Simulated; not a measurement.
# Structure of Cd₄SeS₃

Cd₄SeS₃, trigonal, space group P3m1 (No. 156), a = 4.167 Å and c = 13.581 Å. Cell and atoms were relaxed with PBEsol.

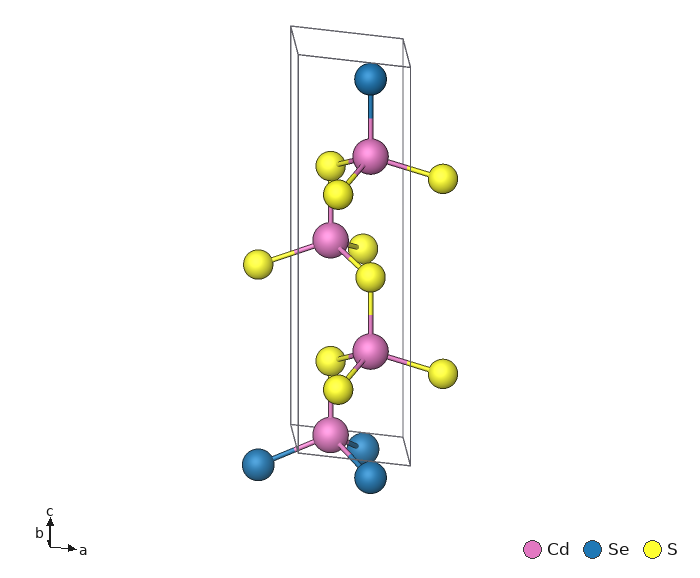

Thin lines mark the conventional cell. Atoms beyond the cell are drawn where they complete the neighbours of those inside.

Of the 4 Cd atoms in the cell, 1 has three Se and one S neighbours, 2.52–2.60 Å away, at the corners of a tetrahedron. 2 have four S neighbours, 2.53 Å away, at the corners of a tetrahedron. The other 1 has three S and one Se neighbours, 2.53–2.64 Å away, at the corners of a tetrahedron. Each Se is bound to four Cd. Each S is bound to four Cd. The bonds link all atoms into one three-dimensional net.

With 1 formula unit in a cell of 204.2 Å³ the density is 5.08 g/cm³. The structure was constructed for the calculation and doesn't come from an experiment.

Measured cost: 12 s on 8 threads of Arm Neoverse V1, shared host (cell relaxation, PBEsol, Cd4SeS3, 8 atoms, k-mesh 6×6×2, cutoff 420 eV).
